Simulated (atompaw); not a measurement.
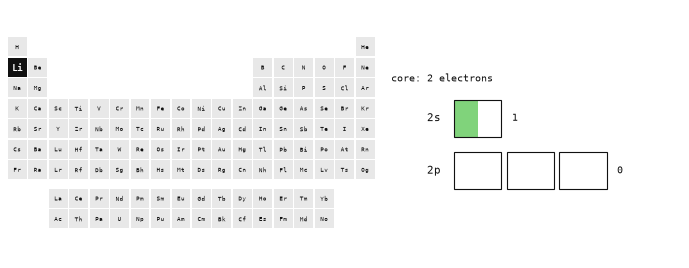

Figure 1. Left, the place of lithium in the periodic table; right, the valence shells of the reference configuration: a box for each of the 2l + 1 orbitals, shaded by the share of the shell that is filled, with the electron count at the right.

# Pseudopotential generation for Li

Lithium (Li, Z = 3), core [He], reference valence 2s1 2p0, valence charge 1. Computed at this level: PAW (atompaw) potential, PBE, scalar-relativistic, made with atompaw 4.2.0.5.

### Summary

- outcome: generated
- cutoffs needed: 6 Ry or less and 6 Ry or less (the cutoffs, on a coarse ladder, from which the occupation-weighted sum of valence levels, in a spherical-Bessel basis at the reference potential, stays within 10 and 1 mRy of its value at 400 Ry); ghost states and empty shells don't enter this sum
- ghost test: no ghost state below the valence levels in the s, p, d, f channels (spherical-Bessel basis up to 400 Ry, 20 bohr box)
- lowest eigenvalue of the overlap operator S in a Bessel basis (separate test): 0.57 (s channel)
- overlap eigenvalues printed by atompaw (projector basis): 0.439, 0.717, 12.7, 13.7
- share of each valence orbital outside the PAW sphere: 2s 67 %, 2p 80 %
- range over which the phases arctan(r u′/u) at the test radius agree within 0.05 rad (a looser test near the poles than one of phase shifts): s: over the whole range computed; p: over the whole range computed
- valence energy, all-electron and PAW: −3.6995 and −3.6995 Ry
- hardware: 1 CPU thread, shared host
- wall time: 1 s

### The input
```
Li 3
GGA-PBE scalarrelativistic loggrid 1500 logderivrange -2 5 176
2 2 0 0 0 0
2 0 1
2 1 0
0 0 0
c
v
v
1
3.00 2.35 2.70 2.85
y
2.85
n
y
2.3
n
custom rrkj gramschmidtortho gaussian
2 0 ultrasoft
2.10
2.10
3.00
2.80
```

The lines that ask for output files, and the closing END, are left off the end of the input.

Run as:
```bash
atompaw < Li.input > Li.log
```

### The program's output
```
 Completed calculations for Li (AE)

 Exchange-correlation type: GGA, Perdew-Burke-Ernzerhof

 Radial integration grid is logarithmic
 r0 =   2.3230853E-03 h =   6.9692560E-03   n =      1500 rmax =   8.0000000E+01

 Scalar relativistic calculation

 AEatom converged in  20 iterations
   nz     =   3.00
   delta  =       3.632946259301E-17

 All Electron Orbital energies:
  n  l      occupancy      energy
  1  0      2.0000000E+00 -3.8112491E+00
  2  0      1.0000000E+00 -2.1124894E-01
  2  1      0.0000000E+00 -8.0103356E-02

 Total energy
   Total                    :      -14.90439578696278

 ---
 Completed calculations for Li (SC)

 Exchange-correlation type: GGA, Perdew-Burke-Ernzerhof

 Radial integration grid is logarithmic
 r0 =   2.3230853E-03 h =   6.9692560E-03   n =      1500 rmax =   8.0000000E+01

 Scalar relativistic calculation

 SCatom converged in   1 iterations
   nz     =   3.00
   delta  =       1.873899400121E-19

 Valence Electron Orbital energies:
  n  l      occupancy      energy
   2  0      1.0000000E+00 -2.1124894E-01
   2  1      0.0000000E+00 -8.0103356E-02

 Total energy
   Total                    :      -14.90439578696091
   Valence                  :       -3.69947760279468

 PAW parameters:
       lmax =            1
         rc =    3.0004496019213001
        irc =         1029
   rc_shape =    2.3504910837878472
    rc_vloc =    2.7023938199339002
    rc_core =    2.8574757893695564
   Vloc: Non norm-conserving form with l= 2;e=   0.0000E+00
   Projector type: RRKJ pseudization + Gram-Schmidt ortho.
   Gaussian compensation charge shape with gausstol =   1.0000E-04

 Number of basis functions     4
 No.   n  nodes  l      Energy         Cp coeff         Occ
  1    2    1    0   -0.2112489E+00  0.1000000E+01  0.1000000E+01
  2  999    2    0    0.2850000E+01  0.1532714E+00  0.0000000E+00
  3    2    0    1   -0.8010336E-01  0.1000000E+01  0.0000000E+00
  4  999    1    1    0.2300000E+01  0.9960271E+00  0.0000000E+00

 Eigenvalues of overlap operator (in the basis of projectors):
    1        4.39180201E-01
    2        7.16759964E-01
    3        1.27019145E+01
    4        1.37188737E+01

 Orbital leakage outside PAW augmentation regions
   orb  is_core?  %out_of_sphere
   1 0    T           0.01
   2 0    F          67.18
   2 1    F          79.62

 Summary of PAW energies
   Total valence energy     :     -3.69947788137146
   Smooth energy            :      0.58082674621802
   One center               :     -4.28030462758948
   Smooth kinetic           :      0.14302821202776
   Vloc energy              :      0.00358042357193
   Smooth exch-corr         :     -0.21687665916455
   One-center xc            :     -3.35713688539163
```

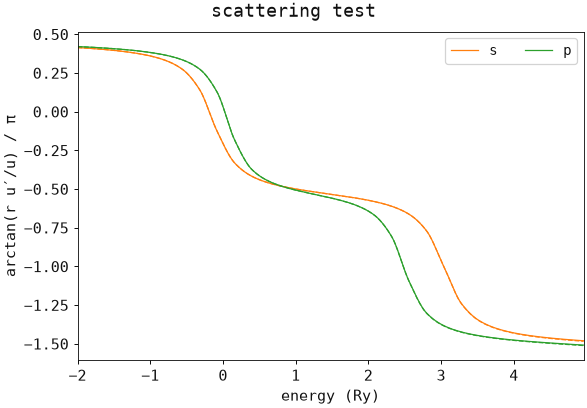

Figure 2. Unwrapped phase arctan(r u′/u) in units of π against energy, all-electron (solid) and pseudo (dashed); the pseudo phase is matched to the all-electron one at the reference energy. Here u = r R(r).

- Range over which the phases agree within 0.05 rad: s: over the whole range drawn; p: over the whole range drawn.
- Poles, where the radial function vanishes at the test radius: s: all-electron at 1.0 Ry, pseudo at 1.0 Ry; p: all-electron at 0.9 and 4.7 Ry, pseudo at 0.9 and 4.6 Ry.
- Ghost states: the plot shows none: the two phases stay within 0.02 rad of each other in all channels drawn. The separate test gives: no ghost state below the valence levels in the s, p, d, f channels.

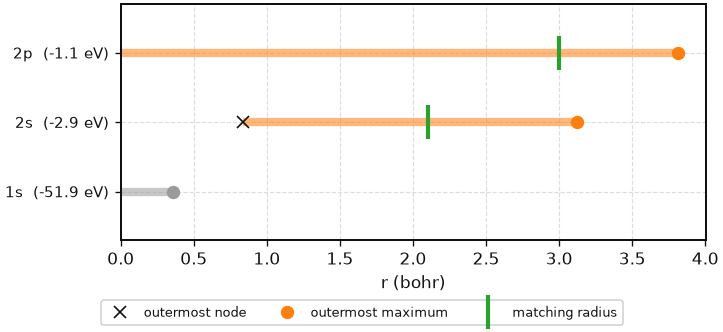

Figure 3. Outer shells of the all-electron reference atom: each bar runs from the outermost node (or the nucleus) to the outermost maximum of u(r); the tick is the radius chosen for the pseudo-wave. Shells without a tick have no pseudo-wave of their own. Levels, nodes and maxima are from ld1.x, scalar-relativistic.

- Radii against the shells: 2s: 2.10 bohr, between node and maximum; 2p: 3.00 bohr, inside the maximum.

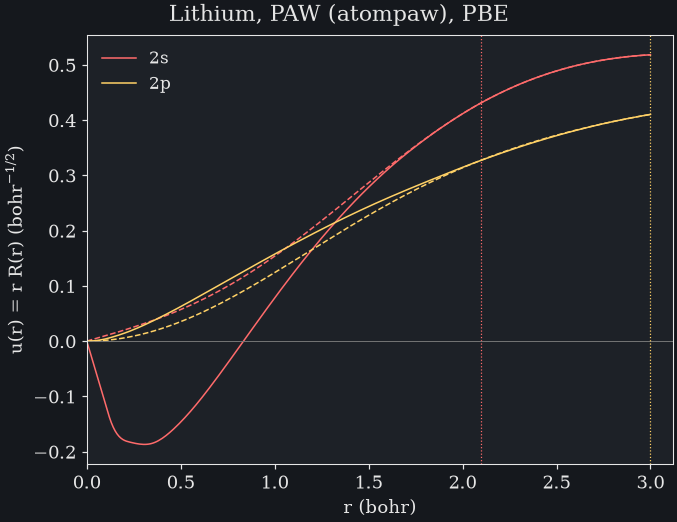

Figure 4. Pseudo-waves (dashed) against the all-electron radial functions (solid). Dotted lines mark the matching radii. Pseudo-waves: 2s has no node; 2p has no node.
